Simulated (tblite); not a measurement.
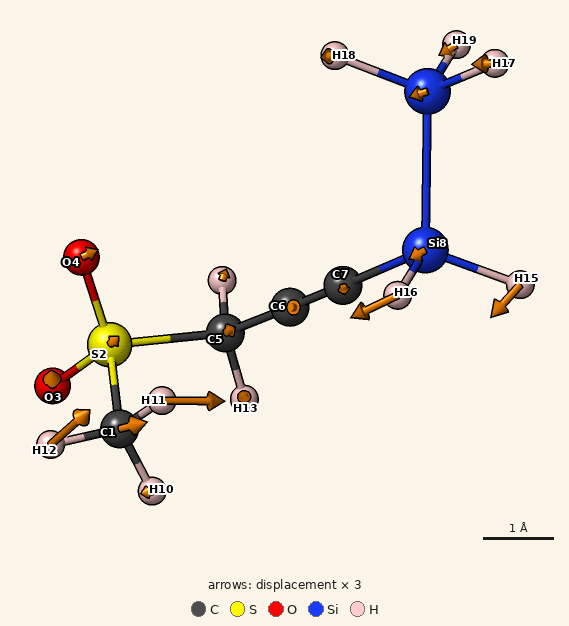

This is a relaxation of C$_{4}$H$_{10}$O$_{2}$SSi$_{2}$. The starting structure is drawn; orange arrows show the displacements, 3 times their true length. The two geometries are superimposed by the best rigid fit.

The picture is a ball-and-stick view, seen from a free direction.

All numbers below come from GFN2-xTB geometry optimisation, gas phase in tblite 0.8.0. 

**Which element moves most?**

Hydrogen: up to 0.35 Å, against 0.16 Å for carbon.

**What happened in the run?**

Over 68 geometry steps the energy falls by 0.180 eV. An H atom moves most after the best rigid fit: 0.35 Å. Largest moves by element: H 0.35 Å, C 0.16 Å, O 0.13 Å, Si 0.10 Å, S 0.07 Å. Near-neighbour distances that change, for instance: C–S 1.767 → 1.814 Å, C–C 1.472 → 1.432 Å, C–S 1.803 → 1.837 Å, O–S 1.469 → 1.438 Å. Bond angles that change, for instance: Si–Si–H 110.1° → 115.0°, C–Si–H 109.2° → 104.4°, C–Si–H 109.5° → 105.0°.

Cost: the GFN2-xTB geometry optimisation behind this (19 atoms in its input) took 1.2 s (wall time) on one thread of Arm Neoverse N1, with a peak memory of 0.18 GiB. The host was shared with other jobs.
